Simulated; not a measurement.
# Run report: AlNH₂F₂, molecular dynamics (part 1 of 5)

The run: molecular dynamics of AlNH₂F₂. Method and program: RKS B3LYP/def2-SVP.

One setting was made poor on purpose. It belongs to a series of runs on one base structure; here: dynamics from the start. Figures and captions count atoms from 1; the log counts them from 0 in places.

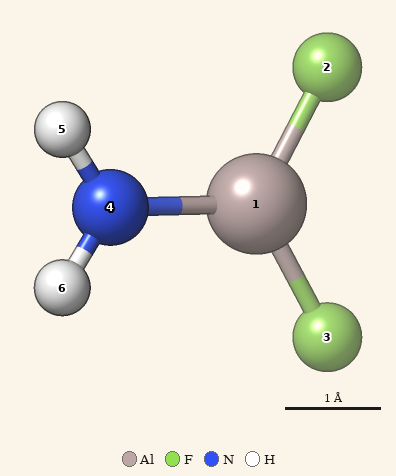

Figure 1. The starting structure (ball-and-stick view, seen at a tilt; atoms are numbered from 1 in the order of the input). Sticks mark near contacts.

Input:
```yaml
crystal:
  periodic: [false, false, false]
  atoms:
    - { symbol: Al, position_ang: [-0.060572, 6.5e-05, -0.034663] }
    - { symbol: F, position_ang: [-0.003931, -0.409882, 1.569933] }
    - { symbol: F, position_ang: [1.356838, 0.410403, -0.788719] }
    - { symbol: "N", position_ang: [-1.578202, -0.000162, -0.911047] }
    - { symbol: H, position_ang: [-2.477673, -0.243795, -0.509578] }
    - { symbol: H, position_ang: [-1.67906, 0.243371, -1.890925] }
basis:
  gaussian: { orbitals: def2-SVP }
hamiltonian:
  xc: b3lyp
md:
  timestep: 0.25
  n_steps: 250
  ensemble: nvt_nose_hoover
  temperature: 1000.0
  initial_velocities: maxwell_boltzmann
  seed: 52048
  nose_hoover: { tau: 3.0, chain_length: 1 }
```

Hardware: 1 thread of Arm Neoverse V1, 24 GiB of memory available, shared host.

Command:
```bash
dft run input.yaml --threads 1 --pin off --max-ram 2048MiB --backend cpu --events-out ev --progress --plain --runs-dir out
```

What the program printed:
```
Engine: dft, aarch64-unknown-linux-gnu
Functional definition: B3LYP
  parameter a0 = 0.2
  parameter ax = 0.72
  parameter ac = 0.81
  exchange = (1 - a0 - ax)*slater_x + ax*b88_x + a0*exact_x
  correlation = (1 - ac)*vwn_rpa_c + ac*lyp_c
703 factors; integrals over basis functions are off by at most 5.0e-4 eV
mean field evaluation 1: about -13541.3884 eV, gradient 7.4e1 eV
mean field evaluation 2: about -13524.2068 eV, gradient 1.1e2 eV
mean field evaluation 4: about -13551.1643 eV, gradient 7.2e0 eV
mean field evaluation 8: about -13551.2653 eV, gradient 1.0e-2 eV
mean field -13551.26525364 eV, -497.9998126936 hartree, gradient 2.7e-5 eV, S^2 0.000000; 0 other end points of the search recorded, 0 dependent functions left out
the calculation of the forces begins
reference -13551.26547868 eV, -497.9998209637 hartree; 20, 20 occupied and 50, 50 virtual orbitals, 703 factors
md step     0: t =     0.00 fs  T =  1000.0 K  F+E_penalty+E_count = -13551.26525364 eV  E_kin = 0.517040 eV  conserved = -13550.74821364 eV  (24 SCF iters)
these checks for a lower state are left out or cut short: starts, cluster_reference, orbital_swaps, neighbouring_geometries, increment
703 factors; integrals over basis functions are off by at most 5.4e-4 eV
mean field evaluation 16: about -13551.2466 eV, gradient 1.1e-3 eV
mean field -13551.26037437 eV, -497.9996333838 hartree, gradient 5.8e-6 eV, S^2 0.000000; 0 other end points of the search recorded, 0 dependent functions left out
the calculation of the forces begins
reference -13551.26059979 eV, -497.9996416679 hartree; 20, 20 occupied and 50, 50 virtual orbitals, 703 factors
md step     1: t =     0.25 fs  T =   990.8 K  F+E_penalty+E_count = -13551.26037437 eV  E_kin = 0.512262 eV  conserved = -13550.74812091 eV  (28 SCF iters)
[... from here on the SCF iterations and repeated set-up lines of each step are left out, up to the last step ...]
md step     2: t =     0.50 fs  T =   964.6 K  F+E_penalty+E_count = -13551.24661483 eV  E_kin = 0.498724 eV  conserved = -13550.74798642 eV  (29 SCF iters)
md step     3: t =     0.75 fs  T =   925.4 K  F+E_penalty+E_count = -13551.22589090 eV  E_kin = 0.478489 eV  conserved = -13550.74783163 eV  (28 SCF iters)
md step     4: t =     1.00 fs  T =   878.2 K  F+E_penalty+E_count = -13551.20048124 eV  E_kin = 0.454044 eV  conserved = -13550.74767397 eV  (28 SCF iters)
md step     5: t =     1.25 fs  T =   827.7 K  F+E_penalty+E_count = -13551.17274538 eV  E_kin = 0.427965 eV  conserved = -13550.74752613 eV  (28 SCF iters)
md step     6: t =     1.50 fs  T =   778.8 K  F+E_penalty+E_count = -13551.14491532 eV  E_kin = 0.402676 eV  conserved = -13550.74739660 eV  (28 SCF iters)
md step     7: t =     1.75 fs  T =   735.5 K  F+E_penalty+E_count = -13551.11895704 eV  E_kin = 0.380294 eV  conserved = -13550.74729054 eV  (22 SCF iters)
md step     8: t =     2.00 fs  T =   701.2 K  F+E_penalty+E_count = -13551.09648858 eV  E_kin = 0.362556 eV  conserved = -13550.74721062 eV  (22 SCF iters)
md step     9: t =     2.25 fs  T =   678.5 K  F+E_penalty+E_count = -13551.07873893 eV  E_kin = 0.350799 eV  conserved = -13550.74715830 eV  (22 SCF iters)
md step    10: t =     2.50 fs  T =   669.1 K  F+E_penalty+E_count = -13551.06653051 eV  E_kin = 0.345969 eV  conserved = -13550.74713368 eV  (22 SCF iters)
md step    11: t =     2.75 fs  T =   674.3 K  F+E_penalty+E_count = -13551.06027520 eV  E_kin = 0.348631 eV  conserved = -13550.74713655 eV  (22 SCF iters)
md step    12: t =     3.00 fs  T =   694.3 K  F+E_penalty+E_count = -13551.05997244 eV  E_kin = 0.358981 eV  conserved = -13550.74716640 eV  (22 SCF iters)
md step    13: t =     3.25 fs  T =   728.8 K  F+E_penalty+E_count = -13551.06520490 eV  E_kin = 0.376821 eV  conserved = -13550.74722286 eV  (22 SCF iters)
md step    14: t =     3.50 fs  T =   776.6 K  F+E_penalty+E_count = -13551.07512883 eV  E_kin = 0.401516 eV  conserved = -13550.74730539 eV  (22 SCF iters)
md step    15: t =     3.75 fs  T =   835.4 K  F+E_penalty+E_count = -13551.08846166 eV  E_kin = 0.431932 eV  conserved = -13550.74741272 eV  (22 SCF iters)
md step    16: t =     4.00 fs  T =   902.0 K  F+E_penalty+E_count = -13551.10347643 eV  E_kin = 0.466364 eV  conserved = -13550.74754277 eV  (28 SCF iters)
md step    17: t =     4.25 fs  T =   971.9 K  F+E_penalty+E_count = -13551.11801659 eV  E_kin = 0.502495 eV  conserved = -13550.74769099 eV  (28 SCF iters)
md step    18: t =     4.50 fs  T =  1039.4 K  F+E_penalty+E_count = -13551.12955716 eV  E_kin = 0.537417 eV  conserved = -13550.74784880 eV  (28 SCF iters)
md step    19: t =     4.75 fs  T =  1098.1 K  F+E_penalty+E_count = -13551.13534335 eV  E_kin = 0.567776 eV  conserved = -13550.74800161 eV  (24 SCF iters)
md step    20: t =     5.00 fs  T =  1141.3 K  F+E_penalty+E_count = -13551.13264076 eV  E_kin = 0.590082 eV  conserved = -13550.74812716 eV  (27 SCF iters)
md step    21: t =     5.25 fs  T =  1162.8 K  F+E_penalty+E_count = -13551.11912151 eV  E_kin = 0.601213 eV  conserved = -13550.74819544 eV  (28 SCF iters)
md step    22: t =     5.50 fs  T =  1158.7 K  F+E_penalty+E_count = -13551.09337917 eV  E_kin = 0.599074 eV  conserved = -13550.74817181 eV  (28 SCF iters)
md step    23: t =     5.75 fs  T =  1128.2 K  F+E_penalty+E_count = -13551.05550839 eV  E_kin = 0.583305 eV  conserved = -13550.74802522 eV  (28 SCF iters)
md step    24: t =     6.00 fs  T =  1075.1 K  F+E_penalty+E_count = -13551.00760813 eV  E_kin = 0.555848 eV  conserved = -13550.74774153 eV  (28 SCF iters)
md step    25: t =     6.25 fs  T =  1007.9 K  F+E_penalty+E_count = -13550.95399687 eV  E_kin = 0.521146 eV  conserved = -13550.74733887 eV  (28 SCF iters)
md step    26: t =     6.50 fs  T =   939.5 K  F+E_penalty+E_count = -13550.90091460 eV  E_kin = 0.485765 eV  conserved = -13550.74687762 eV  (28 SCF iters)
md step    27: t =     6.75 fs  T =   884.6 K  F+E_penalty+E_count = -13550.85558099 eV  E_kin = 0.457381 eV  conserved = -13550.74645539 eV  (28 SCF iters)
md step    28: t =     7.00 fs  T =   857.3 K  F+E_penalty+E_count = -13550.82470067 eV  E_kin = 0.443254 eV  conserved = -13550.74618151 eV  (22 SCF iters)
md step    29: t =     7.25 fs  T =   867.5 K  F+E_penalty+E_count = -13550.81278622 eV  E_kin = 0.448558 eV  conserved = -13550.74613747 eV  (22 SCF iters)
md step    30: t =     7.50 fs  T =   918.7 K  F+E_penalty+E_count = -13550.82085875 eV  E_kin = 0.475029 eV  conserved = -13550.74634134 eV  (22 SCF iters)
md step    31: t =     7.75 fs  T =  1006.5 K  F+E_penalty+E_count = -13550.84603568 eV  E_kin = 0.520389 eV  conserved = -13550.74673694 eV  (28 SCF iters)
md step    32: t =     8.00 fs  T =  1119.3 K  F+E_penalty+E_count = -13550.88219980 eV  E_kin = 0.578717 eV  conserved = -13550.74721517 eV  (28 SCF iters)
md step    33: t =     8.25 fs  T =  1241.1 K  F+E_penalty+E_count = -13550.92151409 eV  E_kin = 0.641707 eV  conserved = -13550.74765579 eV  (27 SCF iters)
md step    34: t =     8.50 fs  T =  1354.6 K  F+E_penalty+E_count = -13550.95623869 eV  E_kin = 0.700404 eV  conserved = -13550.74796743 eV  (27 SCF iters)
md step    35: t =     8.75 fs  T =  1444.7 K  F+E_penalty+E_count = -13550.98026913 eV  E_kin = 0.746953 eV  conserved = -13550.74810811 eV  (27 SCF iters)
md step    36: t =     9.00 fs  T =  1500.7 K  F+E_penalty+E_count = -13550.99002343 eV  E_kin = 0.775926 eV  conserved = -13550.74808367 eV  (27 SCF iters)
md step    37: t =     9.25 fs  T =  1518.2 K  F+E_penalty+E_count = -13550.98460309 eV  E_kin = 0.784967 eV  conserved = -13550.74793113 eV  (24 SCF iters)
md step    38: t =     9.50 fs  T =  1498.4 K  F+E_penalty+E_count = -13550.96539015 eV  E_kin = 0.774729 eV  conserved = -13550.74769969 eV  (27 SCF iters)
md step    39: t =     9.75 fs  T =  1447.2 K  F+E_penalty+E_count = -13550.93534186 eV  E_kin = 0.748255 eV  conserved = -13550.74743593 eV  (27 SCF iters)
md step    40: t =    10.00 fs  T =  1373.3 K  F+E_penalty+E_count = -13550.89822854 eV  E_kin = 0.710071 eV  conserved = -13550.74717596 eV  (28 SCF iters)
md step    41: t =    10.25 fs  T =  1286.6 K  F+E_penalty+E_count = -13550.85798034 eV  E_kin = 0.665246 eV  conserved = -13550.74694364 eV  (28 SCF iters)
md step    42: t =    10.50 fs  T =  1196.5 K  F+E_penalty+E_count = -13550.81821755 eV  E_kin = 0.618628 eV  conserved = -13550.74675169 eV  (28 SCF iters)
md step    43: t =    10.75 fs  T =  1110.8 K  F+E_penalty+E_count = -13550.78197279 eV  E_kin = 0.574343 eV  conserved = -13550.74660491 eV  (28 SCF iters)
md step    44: t =    11.00 fs  T =  1035.8 K  F+E_penalty+E_count = -13550.75157133 eV  E_kin = 0.535558 eV  conserved = -13550.74650230 eV  (28 SCF iters)
md step    45: t =    11.25 fs  T =   975.6 K  F+E_penalty+E_count = -13550.72862544 eV  E_kin = 0.504448 eV  conserved = -13550.74643988 eV  (22 SCF iters)
md step    46: t =    11.50 fs  T =   932.8 K  F+E_penalty+E_count = -13550.71409495 eV  E_kin = 0.482291 eV  conserved = -13550.74641244 eV  (23 SCF iters)
md step    47: t =    11.75 fs  T =   908.3 K  F+E_penalty+E_count = -13550.70837601 eV  E_kin = 0.469615 eV  conserved = -13550.74641490 eV  (22 SCF iters)
md step    48: t =    12.00 fs  T =   902.0 K  F+E_penalty+E_count = -13550.71139002 eV  E_kin = 0.466345 eV  conserved = -13550.74644322 eV  (23 SCF iters)
md step    49: t =    12.25 fs  T =   912.7 K  F+E_penalty+E_count = -13550.72265448 eV  E_kin = 0.471913 eV  conserved = -13550.74649488 eV  (22 SCF iters)
md step    50: t =    12.50 fs  T =   938.7 K  F+E_penalty+E_count = -13550.74132700 eV  E_kin = 0.485321 eV  conserved = -13550.74656915 eV  (22 SCF iters)
md step    51: t =    12.75 fs  T =   977.0 K  F+E_penalty+E_count = -13550.76622112 eV  E_kin = 0.505158 eV  conserved = -13550.74666670 eV  (22 SCF iters)
md step    52: t =    13.00 fs  T =  1024.3 K  F+E_penalty+E_count = -13550.79580086 eV  E_kin = 0.529589 eV  conserved = -13550.74678901 eV  (28 SCF iters)
md step    53: t =    13.25 fs  T =  1076.0 K  F+E_penalty+E_count = -13550.82816701 eV  E_kin = 0.556341 eV  conserved = -13550.74693724 eV  (28 SCF iters)
md step    54: t =    13.50 fs  T =  1127.0 K  F+E_penalty+E_count = -13550.86105607 eV  E_kin = 0.582719 eV  conserved = -13550.74711084 eV  (28 SCF iters)
md step    55: t =    13.75 fs  T =  1171.5 K  F+E_penalty+E_count = -13550.89187837 eV  E_kin = 0.605690 eV  conserved = -13550.74730499 eV  (28 SCF iters)
md step    56: t =    14.00 fs  T =  1203.1 K  F+E_penalty+E_count = -13550.91782864 eV  E_kin = 0.622076 eV  conserved = -13550.74750907 eV  (24 SCF iters)
md step    57: t =    14.25 fs  T =  1216.3 K  F+E_penalty+E_count = -13550.93609755 eV  E_kin = 0.628869 eV  conserved = -13550.74770425 eV  (28 SCF iters)
md step    58: t =    14.50 fs  T =  1206.2 K  F+E_penalty+E_count = -13550.94420429 eV  E_kin = 0.623668 eV  conserved = -13550.74786297 eV  (28 SCF iters)
md step    59: t =    14.75 fs  T =  1170.5 K  F+E_penalty+E_count = -13550.94044105 eV  E_kin = 0.605188 eV  conserved = -13550.74795118 eV  (28 SCF iters)
md step    60: t =    15.00 fs  T =  1109.7 K  F+E_penalty+E_count = -13550.92437400 eV  E_kin = 0.573737 eV  conserved = -13550.74793487 eV  (27 SCF iters)
md step    61: t =    15.25 fs  T =  1028.0 K  F+E_penalty+E_count = -13550.89728715 eV  E_kin = 0.531535 eV  conserved = -13550.74779097 eV  (28 SCF iters)
md step    62: t =    15.50 fs  T =   933.6 K  F+E_penalty+E_count = -13550.86240587 eV  E_kin = 0.482733 eV  conserved = -13550.74752081 eV  (28 SCF iters)
md step    63: t =    15.75 fs  T =   837.5 K  F+E_penalty+E_count = -13550.82472800 eV  E_kin = 0.433022 eV  conserved = -13550.74716072 eV  (28 SCF iters)
md step    64: t =    16.00 fs  T =   752.0 K  F+E_penalty+E_count = -13550.79035581 eV  E_kin = 0.388821 eV  conserved = -13550.74678189 eV  (28 SCF iters)
md step    65: t =    16.25 fs  T =   688.8 K  F+E_penalty+E_count = -13550.76537492 eV  E_kin = 0.356161 eV  conserved = -13550.74647585 eV  (22 SCF iters)
md step    66: t =    16.50 fs  T =   656.6 K  F+E_penalty+E_count = -13550.75451961 eV  E_kin = 0.339489 eV  conserved = -13550.74632564 eV  (21 SCF iters)
md step    67: t =    16.75 fs  T =   659.0 K  F+E_penalty+E_count = -13550.76001751 eV  E_kin = 0.340713 eV  conserved = -13550.74637592 eV  (21 SCF iters)
md step    68: t =    17.00 fs  T =   693.9 K  F+E_penalty+E_count = -13550.78100570 eV  E_kin = 0.358764 eV  conserved = -13550.74661515 eV  (23 SCF iters)
md step    69: t =    17.25 fs  T =   753.9 K  F+E_penalty+E_count = -13550.81373398 eV  E_kin = 0.389819 eV  conserved = -13550.74698050 eV  (29 SCF iters)
md step    70: t =    17.50 fs  T =   828.0 K  F+E_penalty+E_count = -13550.85248261 eV  E_kin = 0.428122 eV  conserved = -13550.74738200 eV  (28 SCF iters)
md step    71: t =    17.75 fs  T =   903.6 K  F+E_penalty+E_count = -13550.89087243 eV  E_kin = 0.467174 eV  conserved = -13550.74773359 eV  (28 SCF iters)
md step    72: t =    18.00 fs  T =   968.9 K  F+E_penalty+E_count = -13550.92315096 eV  E_kin = 0.500957 eV  conserved = -13550.74797613 eV  (29 SCF iters)
md step    73: t =    18.25 fs  T =  1015.2 K  F+E_penalty+E_count = -13550.94512258 eV  E_kin = 0.524906 eV  conserved = -13550.74808632 eV  (29 SCF iters)
md step    74: t =    18.50 fs  T =  1037.5 K  F+E_penalty+E_count = -13550.95457419 eV  E_kin = 0.536440 eV  conserved = -13550.74807195 eV  (25 SCF iters)
md step    75: t =    18.75 fs  T =  1034.8 K  F+E_penalty+E_count = -13550.95123126 eV  E_kin = 0.535042 eV  conserved = -13550.74796061 eV  (28 SCF iters)
md step    76: t =    19.00 fs  T =  1009.5 K  F+E_penalty+E_count = -13550.93638952 eV  E_kin = 0.521947 eV  conserved = -13550.74778730 eV  (28 SCF iters)
md step    77: t =    19.25 fs  T =   966.3 K  F+E_penalty+E_count = -13550.91239766 eV  E_kin = 0.499625 eV  conserved = -13550.74758550 eV  (28 SCF iters)
md step    78: t =    19.50 fs  T =   911.3 K  F+E_penalty+E_count = -13550.88213477 eV  E_kin = 0.471195 eV  conserved = -13550.74738221 eV  (28 SCF iters)
md step    79: t =    19.75 fs  T =   850.8 K  F+E_penalty+E_count = -13550.84857367 eV  E_kin = 0.439911 eV  conserved = -13550.74719624 eV  (28 SCF iters)
md step    80: t =    20.00 fs  T =   790.6 K  F+E_penalty+E_count = -13550.81446823 eV  E_kin = 0.408787 eV  conserved = -13550.74703869 eV  (28 SCF iters)
md step    81: t =    20.25 fs  T =   735.7 K  F+E_penalty+E_count = -13550.78216566 eV  E_kin = 0.380374 eV  conserved = -13550.74691431 eV  (28 SCF iters)
md step    82: t =    20.50 fs  T =   689.9 K  F+E_penalty+E_count = -13550.75352364 eV  E_kin = 0.356686 eV  conserved = -13550.74682361 eV  (22 SCF iters)
md step    83: t =    20.75 fs  T =   656.1 K  F+E_penalty+E_count = -13550.72990170 eV  E_kin = 0.339207 eV  conserved = -13550.74676408 eV  (22 SCF iters)
md step    84: t =    21.00 fs  T =   636.3 K  F+E_penalty+E_count = -13550.71219858 eV  E_kin = 0.328968 eV  conserved = -13550.74673204 eV  (21 SCF iters)
md step    85: t =    21.25 fs  T =   631.7 K  F+E_penalty+E_count = -13550.70090733 eV  E_kin = 0.326627 eV  conserved = -13550.74672378 eV  (21 SCF iters)
md step    86: t =    21.50 fs  T =   643.2 K  F+E_penalty+E_count = -13550.69616804 eV  E_kin = 0.332547 eV  conserved = -13550.74673652 eV  (21 SCF iters)
md step    87: t =    21.75 fs  T =   670.8 K  F+E_penalty+E_count = -13550.69780261 eV  E_kin = 0.346826 eV  conserved = -13550.74676889 eV  (22 SCF iters)
md step    88: t =    22.00 fs  T =   714.2 K  F+E_penalty+E_count = -13550.70532268 eV  E_kin = 0.369285 eV  conserved = -13550.74682117 eV  (22 SCF iters)
md step    89: t =    22.25 fs  T =   772.5 K  F+E_penalty+E_count = -13550.71790741 eV  E_kin = 0.399403 eV  conserved = -13550.74689514 eV  (22 SCF iters)
md step    90: t =    22.50 fs  T =   843.7 K  F+E_penalty+E_count = -13550.73435407 eV  E_kin = 0.436202 eV  conserved = -13550.74699349 eV  (28 SCF iters)
md step    91: t =    22.75 fs  T =   924.7 K  F+E_penalty+E_count = -13550.75301208 eV  E_kin = 0.478094 eV  conserved = -13550.74711887 eV  (27 SCF iters)
md step    92: t =    23.00 fs  T =  1011.0 K  F+E_penalty+E_count = -13550.77172036 eV  E_kin = 0.522738 eV  conserved = -13550.74727178 eV  (28 SCF iters)
md step    93: t =    23.25 fs  T =  1096.5 K  F+E_penalty+E_count = -13550.78778212 eV  E_kin = 0.566946 eV  conserved = -13550.74744828 eV  (28 SCF iters)
md step    94: t =    23.50 fs  T =  1173.5 K  F+E_penalty+E_count = -13550.79802446 eV  E_kin = 0.606730 eV  conserved = -13550.74763771 eV  (25 SCF iters)
md step    95: t =    23.75 fs  T =  1233.1 K  F+E_penalty+E_count = -13550.79899793 eV  E_kin = 0.637571 eV  conserved = -13550.74781715 eV  (28 SCF iters)
md step    96: t =    24.00 fs  T =  1266.8 K  F+E_penalty+E_count = -13550.78738084 eV  E_kin = 0.654978 eV  conserved = -13550.74795021 eV  (27 SCF iters)
md step    97: t =    24.25 fs  T =  1267.5 K  F+E_penalty+E_count = -13550.76061401 eV  E_kin = 0.655352 eV  conserved = -13550.74798791 eV  (27 SCF iters)
md step    98: t =    24.50 fs  T =  1232.1 K  F+E_penalty+E_count = -13550.71772762 eV  E_kin = 0.637028 eV  conserved = -13550.74787687 eV  (27 SCF iters)
md step    99: t =    24.75 fs  T =  1162.9 K  F+E_penalty+E_count = -13550.66020160 eV  E_kin = 0.601270 eV  conserved = -13550.74757806 eV  (27 SCF iters)
md step   100: t =    25.00 fs  T =  1069.2 K  F+E_penalty+E_count = -13550.59255911 eV  E_kin = 0.552835 eV  conserved = -13550.74709185 eV  (28 SCF iters)
md step   101: t =    25.25 fs  T =   966.6 K  F+E_penalty+E_count = -13550.52230945 eV  E_kin = 0.499762 eV  conserved = -13550.74648152 eV  (28 SCF iters)
md step   102: t =    25.50 fs  T =   874.5 K  F+E_penalty+E_count = -13550.45892441 eV  E_kin = 0.452161 eV  conserved = -13550.74587765 eV  (28 SCF iters)
md step   103: t =    25.75 fs  T =   812.6 K  F+E_penalty+E_count = -13550.41183445 eV  E_kin = 0.420143 eV  conserved = -13550.74544687 eV  (28 SCF iters)
md step   104: t =    26.00 fs  T =   795.6 K  F+E_penalty+E_count = -13550.38791278 eV  E_kin = 0.411346 eV  conserved = -13550.74532942 eV  (28 SCF iters)
md step   105: t =    26.25 fs  T =   829.4 K  F+E_penalty+E_count = -13550.38932411 eV  E_kin = 0.428838 eV  conserved = -13550.74557350 eV  (29 SCF iters)
md step   106: t =    26.50 fs  T =   909.3 K  F+E_penalty+E_count = -13550.41264820 eV  E_kin = 0.470125 eV  conserved = -13550.74610672 eV  (29 SCF iters)
md step   107: t =    26.75 fs  T =  1020.5 K  F+E_penalty+E_count = -13550.44971736 eV  E_kin = 0.527662 eV  conserved = -13550.74676470 eV  (28 SCF iters)
md step   108: t =    27.00 fs  T =  1142.5 K  F+E_penalty+E_count = -13550.48986190 eV  E_kin = 0.590716 eV  conserved = -13550.74736020 eV  (28 SCF iters)
md step   109: t =    27.25 fs  T =  1253.2 K  F+E_penalty+E_count = -13550.52268072 eV  E_kin = 0.647963 eV  conserved = -13550.74775189 eV  (28 SCF iters)
md step   110: t =    27.50 fs  T =  1334.5 K  F+E_penalty+E_count = -13550.54036047 eV  E_kin = 0.690015 eV  conserved = -13550.74787956 eV  (27 SCF iters)
md step   111: t =    27.75 fs  T =  1375.4 K  F+E_penalty+E_count = -13550.53892447 eV  E_kin = 0.711161 eV  conserved = -13550.74776216 eV  (27 SCF iters)
md step   112: t =    28.00 fs  T =  1373.2 K  F+E_penalty+E_count = -13550.51830004 eV  E_kin = 0.709975 eV  conserved = -13550.74746773 eV  (25 SCF iters)
md step   113: t =    28.25 fs  T =  1332.3 K  F+E_penalty+E_count = -13550.48150317 eV  E_kin = 0.688835 eV  conserved = -13550.74708267 eV  (28 SCF iters)
md step   114: t =    28.50 fs  T =  1262.4 K  F+E_penalty+E_count = -13550.43338613 eV  E_kin = 0.652699 eV  conserved = -13550.74668643 eV  (28 SCF iters)
md step   115: t =    28.75 fs  T =  1175.2 K  F+E_penalty+E_count = -13550.37936815 eV  E_kin = 0.607630 eV  conserved = -13550.74633749 eV  (28 SCF iters)
md step   116: t =    29.00 fs  T =  1082.1 K  F+E_penalty+E_count = -13550.32443123 eV  E_kin = 0.559504 eV  conserved = -13550.74606836 eV  (28 SCF iters)
md step   117: t =    29.25 fs  T =   992.5 K  F+E_penalty+E_count = -13550.27250983 eV  E_kin = 0.513151 eV  conserved = -13550.74588872 eV  (29 SCF iters)
md step   118: t =    29.50 fs  T =   912.9 K  F+E_penalty+E_count = -13550.22626929 eV  E_kin = 0.471994 eV  conserved = -13550.74578901 eV  (28 SCF iters)
md step   119: t =    29.75 fs  T =   847.3 K  F+E_penalty+E_count = -13550.18719624 eV  E_kin = 0.438100 eV  conserved = -13550.74574923 eV  (29 SCF iters)
md step   120: t =    30.00 fs  T =   797.8 K  F+E_penalty+E_count = -13550.15587403 eV  E_kin = 0.412472 eV  conserved = -13550.74574607 eV  (29 SCF iters)
```

Run time: the B3LYP/def2-SVP dynamics run behind this (6 atoms in its input) took 8 min on one thread of Arm Neoverse V1. The machine was shared, and the program was a development build.
